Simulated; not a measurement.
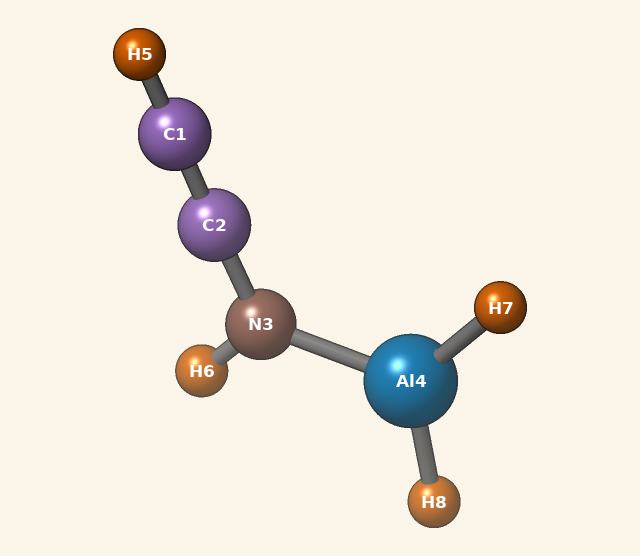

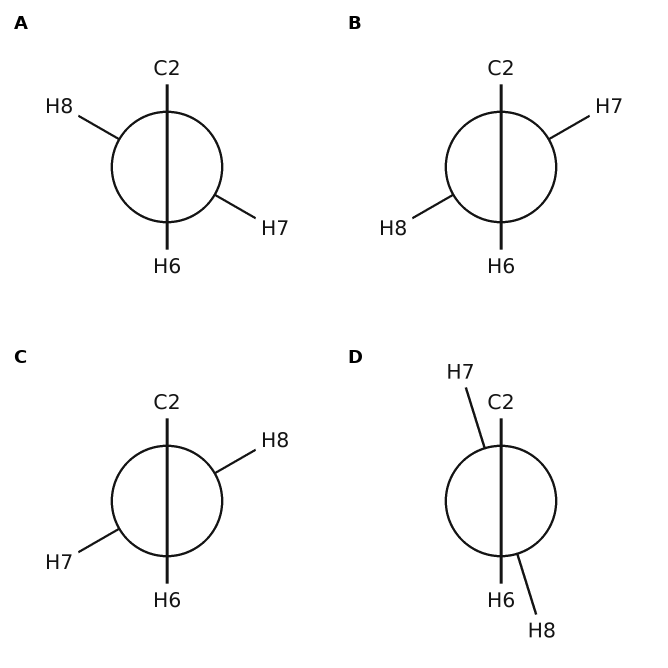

Distant atoms are faded towards the background colour. Bonds that would overlap in a projection are set slightly apart. Computed geometry: PBE-D4/def2-SVP optimisation. No frequency run is at hand to confirm it as a minimum.

Question: Which Newman projection shows the view along N3–Al4, with N3 in front?

Answer: D. The torsion angle C2–N3–Al4–H7 is 0°, synperiplanar (eclipsed).

Timing: the run behind this (8 atoms in its input) took 15 s (wall time) on 2 threads of Intel Xeon Platinum 8259CL. The host was shared with other jobs. The program was a development build.
